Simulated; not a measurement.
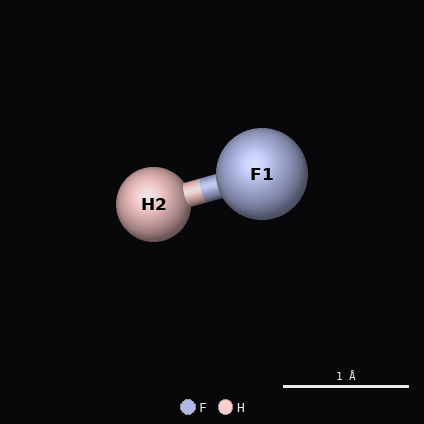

The computed structure is the end point of a PBE0-D4/def2-TZVP optimisation.

List the bonds and their lengths.

| bond | length (Å) |
| --- | --- |
| F1–H2 | 0.920 |

Run time: the PBE0-D4/def2-TZVP relaxation behind this (2 atoms in its input) took 0.5 s on 2 threads of Arm Neoverse V2. The host was shared with other jobs. The program was a development build.
